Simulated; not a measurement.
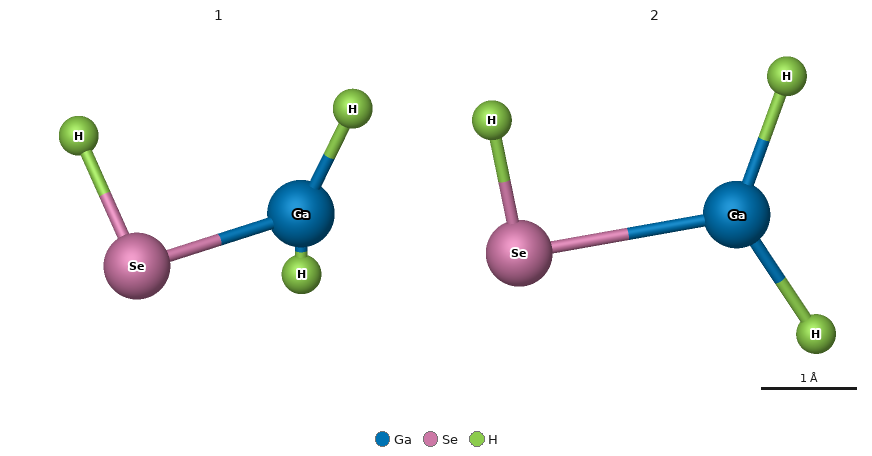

Two geometries of GaH₃Se (coarse preliminary run), drawn at one scale. One is the start of a relaxation, the other its converged end. The picture is a ball-and-stick view, seen at a tilt.

Theory: RKS PBE-D4/def2-SVP. Set-up: force threshold 0.03 eV/Å; at most 200 steps.

> Which of the two is the end point?

Structure 2 is the relaxed one. The start comes from a force field. The largest move after the best rigid fit is that of an H atom, 1.05 Å. By element the largest moves are H 1.05 Å, Se 0.65 Å, Ga 0.12 Å. Some distances before and after: H–Se 1.934 → 3.315 Å, Ga–H 0.666 → 1.572 Å, Ga–Se 1.931 → 2.340 Å, Ga–H 1.340 → 1.573 Å. Bond angles that change, for instance: Se–Ga–H 80.4° → 114.4°, H–Ga–H 153.9° → 127.5°. Among other motions, groups turn about Ga–Se by about 45°. After 8 geometry steps the energy has fallen by 35.282 eV. The largest force component goes from 130 to 0.015 eV/Å. The run took of the order of 18 core-seconds on a shared host.
